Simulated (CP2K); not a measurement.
# GFN1-xTB run of CH2FNOSi (SMILES O=C=N[SiH2]F)

What is the energy difference between two shapes of CH2FNOSi at GFN1-xTB? 

Program for the calculation: CP2K 2026.2.

2 further runs of the same task are left out: 2 set aside as unsound or not needed.

## Step 1: The system as given

CH2FNOSi has 7 atoms, charge 0, and is taken as a singlet. As SMILES, `O=C=N[SiH2]F`. The coordinates come from a PBE0-D4/def2-TZVP relaxation. This is one conformer, not always the lowest.

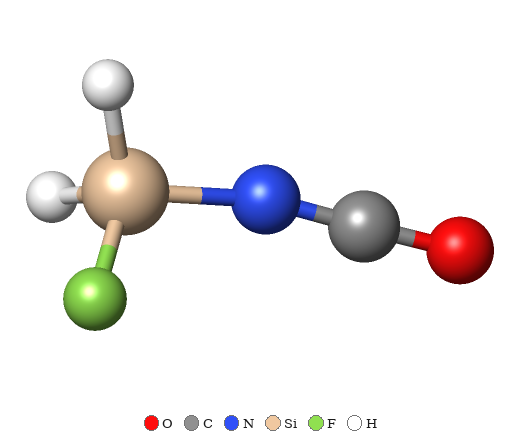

The structure, seen from a chosen angle (oxygen red, carbon grey, nitrogen blue, silicon light orange, fluorine green, hydrogen white).

## Step 2: The energy at GFN1-xTB

molecule.xyz

```xyz
7

O     -0.573800    -2.908000    -0.552000
C     -0.306900    -1.816900    -0.256100
N     -0.019000    -0.706200     0.076100
Si     0.212100     0.968300     0.188900
F     -0.420200     1.671000    -1.091000
H     -0.490300     1.470300     1.384800
H      1.659300     1.253600     0.203700
```

mol.inp

```
&GLOBAL
  PROJECT_NAME mol
  RUN_TYPE ENERGY
  PRINT_LEVEL MEDIUM
&END

&FORCE_EVAL
  METHOD Quickstep
  &DFT
    CHARGE 0
    MULTIPLICITY 1
    &QS
      METHOD XTB
      EPS_DEFAULT 1.0E-10
      &XTB
        GFN_TYPE 1
        CHECK_ATOMIC_CHARGES F
      &END
    &END
    &POISSON
      PERIODIC NONE
      POISSON_SOLVER ANALYTIC
    &END
    &SCF
      SCF_GUESS ATOMIC
      EPS_SCF 1.0E-07
      MAX_SCF 150
      ADDED_MOS 2
      &DIAGONALIZATION
        ALGORITHM STANDARD
      &END
      &MIXING
        METHOD BROYDEN_MIXING
        ALPHA 0.3
        NBUFFER 8
      &END
    &END
    &PRINT
      &MOMENTS
        PERIODIC F
        REFERENCE COM
        MAX_MOMENT 1
      &END
      &MO ON
        ENERGIES T
        OCCUPATION_NUMBERS T
        NDIGITS 6
        &EACH
          QS_SCF 0
        &END
        ADD_LAST NUMERIC
      &END
      &HIRSHFELD OFF
      &END
    &END
  &END
  &SUBSYS
    &CELL
      ABC [angstrom] 12.2 14.6 12.5
      PERIODIC NONE
    &END
    &TOPOLOGY
      COORD_FILE_NAME molecule.xyz
      COORD_FILE_FORMAT XYZ
      &CENTER_COORDINATES
      &END
    &END
  &END
&END
```

Command:

```sh
$ OMP_NUM_THREADS=1 cp2k.psmp -i mol.inp > mol.out 2>&1
```

Output:

```text
CP2K| version string:                                       CP2K version 2026.2
 CP2K| Input file name                                                   mol.inp

 GLOBAL| Basis set file name                                           BASIS_SET
 GLOBAL| Potential file name                                           POTENTIAL
 GLOBAL| Coordinate file name                                       molecule.xyz
 GLOBAL| Method name                                                        CP2K
 GLOBAL| Project name                                                        mol
 GLOBAL| Run type                                                         ENERGY
 GLOBAL| FFT library                                                       FFTW3
 GLOBAL| Diagonalization library                                       ScaLAPACK
 GLOBAL| Global print level                                               MEDIUM
 GLOBAL| Total number of message passing processes                             1
 GLOBAL| Number of threads for this process                                    1
 GLOBAL| CPU model name                                                  UNKNOWN

 CELL| Volume [angstrom^3]:                                          2226.500000
 CELL| Vector a [angstrom]:      12.200     0.000     0.000   |a| =    12.200000
 CELL| Vector b [angstrom]:       0.000    14.600     0.000   |b| =    14.600000
 CELL| Vector c [angstrom]:       0.000     0.000    12.500   |c| =    12.500000
 CELL| Angle (b,c), alpha [degree]:                                    90.000000
 CELL| Angle (a,c), beta  [degree]:                                    90.000000
 CELL| Angle (a,b), gamma [degree]:                                    90.000000
 CELL| Numerically orthorhombic:                                             YES
 CELL| Periodicity                                                          NONE

 GENERATE|  Preliminary Number of Bonds generated:                             0
 GENERATE|  Achieved consistency in connectivity generation.

 xTB| Parameter file                                             xTB1_parameters
 xTB| Basis expansion STO-NG                                                   6
 xTB| Basis expansion STO-NG for Hydrogen                                      4
 xTB| Repulsive pair potential accuracy                               0.1000E-09
 xTB| Repulsive enhancement factor                                      0.000000
 xTB| Halogen interaction potential                                            T
 xTB| Halogen interaction potential cutoff radius                         20.000
 xTB| Nonbonded interactions                                                   F
 xTB| vdW potential type:                                              DFTD3(BJ)
 xTB| D3 Dispersion: Parameter                                         dftd3.dat
 xTB| Huckel constants ks kp kd                        1.850     2.250     2.000
 xTB| Huckel constants ksp k2sh                                  2.080     2.850
 xTB| Mataga-Nishimoto exponent                                            2.000
 xTB| Repulsion potential exponent                                         1.500
 xTB| Coordination number scaling kcn(s) kcn(p) kc     0.006    -0.003    -0.005
 xTB| Electronegativity scaling                                           -0.007
 xTB| Halogen potential scaling kxr kx2                          1.300     0.440
 xTB| SCC mixer:                                                       AUTO
 xTB| tblite accuracy:                                                 1.000E+00
 xTB| tblite SCC mixer damping:                                            0.400
 xTB| tblite SCC mixer iterations:                                           250
 xTB| tblite SCC mixer memory:                                               250
 xTB| tblite SCC mixer solver:                                         GVD
 xTB| tblite SCC mixer omega0:                                         1.000E-02
 xTB| tblite SCC mixer min weight:                                     1.000E+00
 xTB| tblite SCC mixer max weight:                                     1.000E+05
 xTB| tblite SCC mixer weight factor:                                  1.000E-02

 vdW POTENTIAL|                                                   Pair Potential
 vdW POTENTIAL|          DFT-D3 (Version 3.1)
 vdW POTENTIAL|          Potential Form: S. Grimme et al, JCP 132: 154104 (2010)
 vdW POTENTIAL|          BJ Damping: S. Grimme et al, JCC 32: 1456 (2011)
 vdW POTENTIAL|          Cutoff Radius [Bohr]:                             15.00
 vdW POTENTIAL|          s6 Scaling Factor:                               1.0000
 vdW POTENTIAL|          a1 Damping Factor:                               0.6300
 vdW POTENTIAL|          s8 Scaling Factor:                               2.4000
 vdW POTENTIAL|          a2 Damping Factor:                               5.0000
 vdW POTENTIAL|          Cutoff for CN calculation:                   0.1000E-05

 ATOMIC KIND INFORMATION

  1. Atomic kind: O                                     Number of atoms:       1

     Orbital Basis Set                                             Oxygen_STO-6G

       Number of orbital shell sets:                                           2
       Number of orbital shells:                                               2
       Number of primitive Cartesian functions:                               12
       Number of Cartesian basis functions:                                    4
       Number of spherical basis functions:                                    4
       Norm type:                                                              2

[... 148 lines left out ...]
  Step     Update method      Time    Convergence         Total energy    Change
[... 52 lines left out ...]
    52 Broy./Diag. 0.30E+00    0.0     0.00000205       -18.2250716555 -9.58E-08
    53 Broy./Diag. 0.30E+00    0.0     0.00000048       -18.2250707633  8.92E-07
    54 Broy./Diag. 0.30E+00    0.0     0.00000061       -18.2250706678  9.54E-08
    55 Broy./Diag. 0.30E+00    0.0     0.00000005       -18.2250706192  4.86E-08

  *** SCF run converged in    55 steps ***

  Core Hamiltonian energy:                                    -18.45761923842400
  Repulsive potential energy:                                   0.17378637252428
  Electronic energy:                                            0.04925950486173
  DFTB3 3rd order energy:                                       0.01142025065246
  Dispersion energy:                                           -0.00191750885496
  Correction for halogen bonding:                               0.00000000000000

  Total energy:                                               -18.22507061924048

 MULLIKEN POPULATION ANALYSIS

  # Atom   Element   Kind        Atomic population                    Net charge
       1     O          1                 6.412346                     -0.412346
       2     C          2                 3.426577                      0.573423
       3     N          3                 5.330849                     -0.330849
       4     Si         4                 3.523876                      0.476124
       5     F          5                 7.218367                     -0.218367
       6     H          6                 1.043974                     -0.043974
       7     H          6                 1.044012                     -0.044012
 # Total charge                          28.000000                     -0.000000

 TB_DIPOLE| Dipole type                                             non-periodic
 TB_DIPOLE| Ref. Point [Bohr]      10.21172821      14.62049339      11.02169606
 TB_DIPOLE| Moment [a.u.]           0.39340851       0.69391853       0.59318736
 TB_DIPOLE| Moment [Debye]          0.99994461       1.76376481       1.50773174
 TB_DIPOLE| Derivative [a.u.]       0.00000000       0.00000000       0.00000000

 MO| EIGENVALUES AND OCCUPATION NUMBERS
 MO|
 MO|  Index      Eigenvalue [a.u.]        Eigenvalue [eV]             Occupation
 MO|      1              -0.854745             -23.258794               2.000000
 MO|      2              -0.837893             -22.800229               2.000000
 MO|      3              -0.798572             -21.730245               2.000000
[... 12 lines of this table left out ...]
 MO|     16              -0.242143              -6.589043               0.000000
 MO| Sum:                                                              28.000000
 MO| E(Fermi):           -0.466303 a.u.        -12.688763 eV
 MO| Band gap:            0.221938 a.u.          6.039240 eV

 ENERGY| Total FORCE_EVAL ( QS ) energy [hartree]            -18.225070619240480

 MEMORY| Estimated peak process memory [MiB]                                 152

 -------------------------------------------------------------------------------
 ----                             MULTIGRID INFO                            ----
 -------------------------------------------------------------------------------
 total grid count     :          6806              cutoff [a.u.]            1.00

 -------------------------------------------------------------------------------
 -                                                                             -
 -                                T I M I N G                                  -
 -                                                                             -
 -------------------------------------------------------------------------------
 SUBROUTINE                       CALLS  ASD         SELF TIME        TOTAL TIME
                                MAXIMUM       AVERAGE  MAXIMUM  AVERAGE  MAXIMUM
 CP2K                                 1  1.0    0.005    0.005    0.152    0.152
 qs_init_subsys                       1  2.0    0.003    0.003    0.080    0.080
 qs_dispersion_pairpot_init           1  3.0    0.067    0.067    0.067    0.067
 qs_energies                          1  2.0    0.000    0.000    0.065    0.065
 scf_env_do_scf                       1  3.0    0.000    0.000    0.062    0.062
 scf_env_do_scf_inner_loop           55  4.0    0.002    0.002    0.062    0.062
 qs_scf_new_mos                      55  5.0    0.000    0.000    0.048    0.048
 calculate_dm_sparse                 56  6.0    0.000    0.000    0.032    0.032
 cp_dbcsr_plus_fm_fm_t               56  7.0    0.000    0.000    0.032    0.032
 dbcsr_multiply_generic              56  8.0    0.001    0.001    0.024    0.024
 make_m2s                           112  9.0    0.001    0.001    0.012    0.012
 eigensolver                         56  6.0    0.003    0.003    0.010    0.010
 qs_ks_update_qs_env                 55  5.0    0.000    0.000    0.008    0.008
 dbcsr_complete_redistribute        169  8.3    0.004    0.004    0.007    0.007
 rebuild_ks_matrix                   55  6.0    0.000    0.000    0.007    0.007
 -------------------------------------------------------------------------------

 -------------------------------------------------------------------------------
```

It took 0.38 s on 1 thread of Arm Neoverse V1, shared host.

(Part 1 of 2 ends here.)
